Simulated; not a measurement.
# Bridging oxygens in K₈Ca₂Mg₂Fe₂Si₁₀O₃₁ glass

A K₈Ca₂Mg₂Fe₂Si₁₀O₃₁ glass at 2.80 g/cm³. The cell comes from a melt at 4000 K, run with the pair potential of Pedone and co-workers (2006) and cooled to 300 K at 25 K/ps. After that the atoms were relaxed with PBE in the fixed cell. At this density PBE finds a pressure of 1.8 GPa: the cell would rather grow.

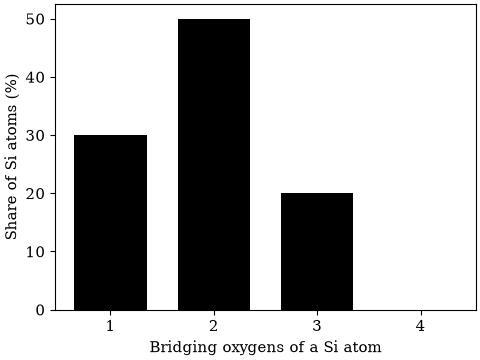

All 20 Si atoms have four oxygen neighbours. Bonds to K, Mg, Ca and Fe aren't counted here. An oxygen bridges where it is bound to two or more Si atoms: 19 of the 62 oxygens do, 42 hang on one such atom and 1 on none. On average a Si atom has 1.90 bridging oxygens. Neighbouring units (each a Si atom with its oxygens) share one corner each, never an edge.

Values given without a source come from calculations.

The run (relaxation of atoms, PBE, spin-polarised, K8Ca2Mg2Fe2Si10O31, 110 atoms, k-mesh 1×1×1, cutoff 420 eV) took 17 min on 4 threads of Arm Neoverse V2, shared host.
